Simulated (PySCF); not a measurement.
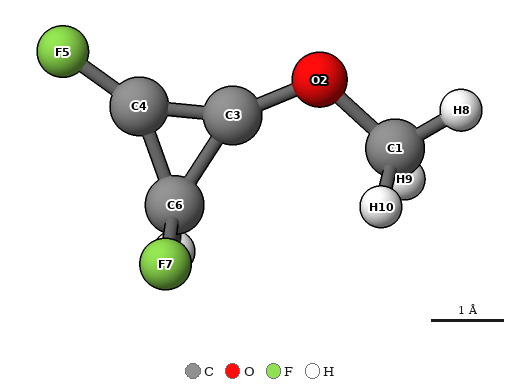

Figure 1. The structure as given in the input (ball-and-stick view, seen on its broad side; atoms are numbered from 1 in the order of the input). Bond lengths as drawn: C–C 1.30 to 1.49 Å, C–F 1.31 to 1.38 Å, C–H 1.10 Å and C–O 1.31 to 1.42 Å.

**Two runs on C4H4F2O**

System: C4H4F2O.
Method of run 1: TDDFT PBE0/def2-SVP, vertical, gas phase, core orbitals frozen in the response (PySCF 2.14.0).

The geometry comes from this level: PBE0-D3(BJ)/def2-SVP. Text and figures count atoms from 1; the logs count them from 0 in places.

### Input, run 1
```
{"job": {"kind": "uv", "xc": "PBE0", "basis": "def2-SVP"}, "charge": 0, "multiplicity": 1}
C      1.726329    -0.518084    -0.349945
O      1.100096     0.721744    -0.065791
C     -0.211383     0.676471     0.015552
C     -1.374221     1.237807     0.197316
F     -2.092308     2.309444     0.412073
C     -1.410183    -0.200992    -0.018521
F     -1.635165    -1.064062     1.037156
H      2.803757    -0.364522    -0.216911
H      1.529579    -0.831589    -1.387517
H      1.375430    -1.300618     0.341149
H     -1.789609    -0.690136    -0.931729
```

The first line tells a small driver script what to run in PySCF; the rest is the geometry in Å.

Command:
```bash
OMP_NUM_THREADS=1 python <driver script> task.json out
```

Hardware: 1 CPU thread, shared host.

### Output (run 1)
```
coarse grid: 10088 points
cycle   1  E = -428.6919757794  dE =  1.277e+00  |g| = 7.095e-01  |ddm| = 3.721e+00
cycle   2  E = -428.5824918657  dE =  1.095e-01  |g| = 1.071e+00  |ddm| = 1.771e+00
cycle   3  E = -428.7765021957  dE = -1.940e-01  |g| = 1.002e-01  |ddm| = 1.130e+00
cycle   4  E = -428.7780799359  dE = -1.578e-03  |g| = 5.384e-02  |ddm| = 1.414e-01
cycle   5  E = -428.7786735490  dE = -5.936e-04  |g| = 1.502e-02  |ddm| = 6.706e-02
cycle   6  E = -428.7787235804  dE = -5.003e-05  |g| = 3.527e-03  |ddm| = 1.838e-02
cycle   7  E = -428.7787262064  dE = -2.626e-06  |g| = 8.660e-04  |ddm| = 4.090e-03
final grid: 100736 points
cycle   8  E = -428.8439685726  dE = -1.772e-05  |g| = 1.032e-02  |ddm| = 2.728e-02
cycle   9  E = -428.8439419335  dE =  2.664e-05  |g| = 1.595e-02  |ddm| = 1.947e-02
cycle  10  E = -428.8439888103  dE = -4.688e-05  |g| = 1.230e-03  |ddm| = 1.276e-02
cycle  11  E = -428.8439891639  dE = -3.536e-07  |g| = 3.282e-04  |ddm| = 1.478e-03
cycle  12  E = -428.8439891860  dE = -2.207e-08  |g| = 1.246e-04  |ddm| = 4.919e-04
cycle  13  E = -428.8439891893  dE = -3.304e-09  |g| = 2.258e-05  |ddm| = 1.375e-04
cycle  14  E = -428.8439891894  dE = -1.056e-10  |g| = 6.734e-06  |ddm| = 3.059e-05
converged SCF energy = -428.8439891894

Static polarisability (au): isotropic 43.654, principal 32.641 41.004 57.318

Singlet excitations
state   eV       nm        f      main configurations
  1   7.3234    169.3   0.07954   H->L+1 0.45, H->L 0.43
  2   7.5537    164.1   0.13554   H->L 0.45, H->L+1 0.41
  3   8.0732    153.6   0.01493   H-1->L 0.90
  4   8.3377    148.7   0.00774   H->L+2 0.86
  5   8.5247    145.4   0.01044   H-2->L 0.86
  6   8.9105    139.1   0.00569   H->L+4 0.74, H->L+3 0.16
  7   9.0219    137.4   0.04221   H->L+3 0.72, H->L+4 0.15
  8   9.1955    134.8   0.11008   H-1->L+1 0.78, H->L+3 0.09
  9   9.4616    131.0   0.02757   H->L+5 0.89
 10   9.6526    128.4   0.01618   H-2->L+1 0.81

Triplet excitations (Tamm-Dancoff, eV): 5.1455 6.9205 7.5549 8.0300
```

Run 2 used a changed input.

### The two runs side by side

| quantity | run 1 | run 2 |
| --- | --- | --- |
| outcome | converged | converged |
| total energy (hartree) | −428.843989 | −429.344321 |
| HOMO (eV) | −7.16 | −7.26 |
| LUMO (eV) | 1.07 | 0.84 |
| dipole moment (D) | 2.87 | 2.89 |
| lowest excitation (eV) | 7.32 | 6.73 |
| SCF iterations | 14 | 14 |
| strongest computed line (eV) | 7.55 | 7.31 |
| basis functions | 118 | 241 |
| wall time (shared host) | 15 s | 44 s |

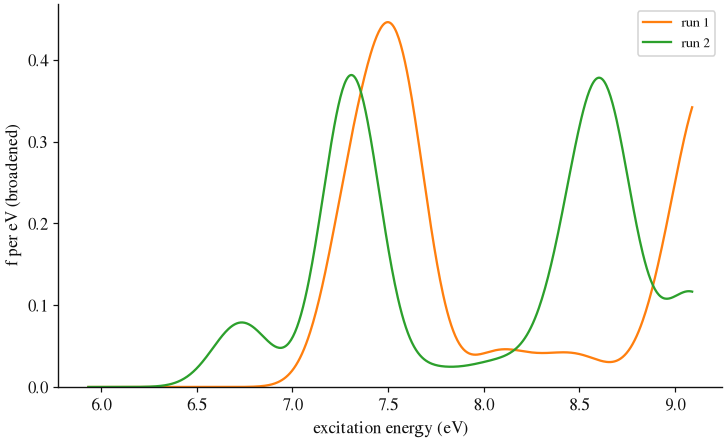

Figure 2. Absorption of the two runs from their computed states, each broadened by a Gaussian of 0.35 eV full width; the range ends where the shorter list of states ends.

Which change of the input explains these differences?

The change (lines with − go, lines with + come):
```diff
-"basis": "def2-SVP"
+"basis": "def2-TZVP"
```

The total energy of run 2 is 314.0 kcal/mol lower, which measures the change of basis and not a stability. The HOMO goes from −7.16 to −7.26 eV. The LUMO goes from 1.07 to 0.84 eV. The lowest excitation goes from 7.32 to 6.73 eV. The strongest computed line goes from 7.55 to 7.31 eV. The number of SCF iterations is the same. The basis functions go from 118 to 241.

### Output (run 2)
```
coarse grid: 10088 points
cycle   1  E = -429.2630286463  dE =  1.326e+00  |g| = 7.166e-01  |ddm| = 3.185e+00
cycle   2  E = -429.1488273965  dE =  1.142e-01  |g| = 1.118e+00  |ddm| = 1.630e+00
cycle   3  E = -429.3426342174  dE = -1.938e-01  |g| = 1.062e-01  |ddm| = 9.579e-01
cycle   4  E = -429.3443321559  dE = -1.698e-03  |g| = 5.481e-02  |ddm| = 1.455e-01
cycle   5  E = -429.3448930960  dE = -5.609e-04  |g| = 1.904e-02  |ddm| = 6.605e-02
cycle   6  E = -429.3449678081  dE = -7.471e-05  |g| = 3.536e-03  |ddm| = 1.856e-02
cycle   7  E = -429.3449705591  dE = -2.751e-06  |g| = 5.630e-04  |ddm| = 4.383e-03
final grid: 100736 points
cycle   8  E = -429.3443027344  dE = -6.198e-05  |g| = 1.006e-02  |ddm| = 6.081e-02
cycle   9  E = -429.3442781750  dE =  2.456e-05  |g| = 1.558e-02  |ddm| = 1.330e-02
cycle  10  E = -429.3443202382  dE = -4.206e-05  |g| = 1.595e-03  |ddm| = 8.667e-03
cycle  11  E = -429.3443207503  dE = -5.121e-07  |g| = 5.007e-04  |ddm| = 1.565e-03
cycle  12  E = -429.3443207994  dE = -4.909e-08  |g| = 2.127e-04  |ddm| = 6.546e-04
cycle  13  E = -429.3443208084  dE = -8.929e-09  |g| = 3.360e-05  |ddm| = 2.549e-04
cycle  14  E = -429.3443208085  dE = -1.959e-10  |g| = 1.162e-05  |ddm| = 3.179e-05
converged SCF energy = -429.3443208085

Static polarisability (au): isotropic 50.053, principal 38.943 47.665 63.552

Singlet excitations
state   eV       nm        f      main configurations
  1   6.7338    184.1   0.02933   H->L 0.62, H->L+1 0.30
  2   7.3080    169.7   0.14202   H->L+1 0.56, H->L 0.29
  3   7.7291    160.4   0.00699   H->L+2 0.90
  4   8.0350    154.3   0.00843   H-1->L 0.52, H-1->L+1 0.27, H->L+3 0.08
  5   8.2475    150.3   0.00612   H->L+3 0.42, H->L+4 0.38, H-1->L 0.14
  6   8.4664    146.4   0.03818   H->L+4 0.47, H->L+3 0.32, H-1->L+1 0.11
  7   8.4866    146.1   0.00561   H-2->L 0.36, H-2->L+1 0.22, H-1->L+1 0.20
  8   8.6385    143.5   0.11444   H-1->L+1 0.34, H-1->L 0.21, H-2->L 0.14
  9   9.0552    136.9   0.00061   H-2->L+1 0.50, H-2->L 0.29, H->L+5 0.11
 10   9.0897    136.4   0.04171   H->L+5 0.82

Triplet excitations (Tamm-Dancoff, eV): 5.1410 6.3615 7.4772 7.5220
```

Hardware for the timed runs behind this: one thread of Arm Neoverse V2. The machines were shared with other jobs.
